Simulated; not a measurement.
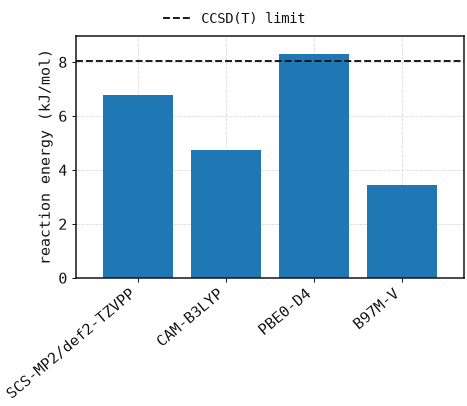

Electronic reaction energy of GeBr₂F₂ ([F][Ge]([F])([Br])[Br]) + HCl (Cl) → GeBrClF₂ ([F][Ge]([F])([Cl])[Br]) + HBr (Br) (SMILES in brackets) at several levels (functionals in def2-TZVPP unless a basis is named), isolated molecules at PBE0-D4 triple-zeta geometries, minima by their frequencies, no zero-point or thermal terms. The line is frozen-core CCSD(T) at the basis limit (MP2 extrapolated from triple and quadruple zeta, plus CCSD(T) less MP2 in a smaller set). No dispersion term is added to CAM-B3LYP. The distance of SCS-MP2/def2-TZVPP to the limit includes basis error.

What do zero-point energy and temperature add?

Answer. Zero-point change −0.7 kJ/mol; at 298.15 K and 1 bar the CCSD(T) limit plus thermal terms gives an enthalpy of reaction of 6.7 and a free energy of 5.0 kJ/mol (harmonic PBE0-D4 modes, ideal gas).

What range do the values span, the line included?

Answer. From 3.4 kJ/mol (B97M-V) to 8.3 kJ/mol (PBE0-D4).

Known limits of this run: no scalar relativity up to krypton; outer-core shells are correlated without core-valence functions, which makes the correlated values less sure.
